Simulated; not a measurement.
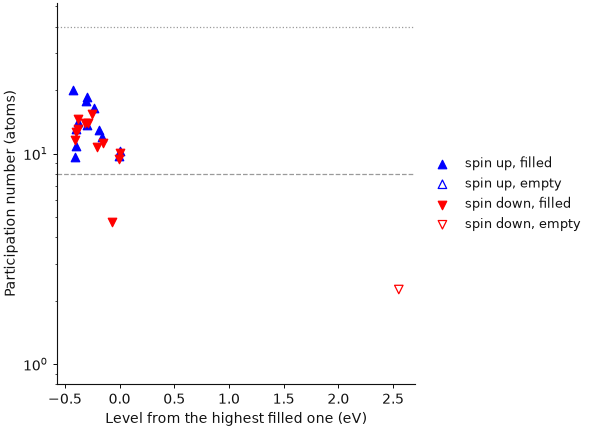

Levels near the gap of a 40-atom cell against the number of atoms over which each spreads (dotted: all atoms; dashed: a fifth of them). Host KMgF₃ with Ag on a site of K.

Structure: K₇AgMg₈F₂₄ (defect cell), 40 atoms in the cell, cell charge +1 e.

Method: DFT, HSE06, PAW, plane waves, one k point, (0.25, 0.25, 0.25), 420 eV cutoff, Fermi-Dirac smearing of 0.01 eV.

Which of these levels are localised (under the dashed line)?

2 of the 26 levels shown spread over less than a fifth of the cell: −0.07 eV (spin down, filled, over about 5 atoms, mostly F) and 2.55 eV (spin down, empty, over about 2 atoms, mostly Ag).

What is the spin state?

The cell's moment is 1.0 μB.

How far apart are the highest filled and the lowest empty level?

The lowest empty level lies 2.55 eV above the highest filled one.

One k point in a finite cell, so levels carry errors of tenths of an eV.

Time and hardware: the HSE06 single point behind this (40 atoms in its input) needed 52 s of wall time on one NVIDIA H100 GPU, with 2 threads of AMD EPYC 7R13. The host was shared, and the program was a development build.
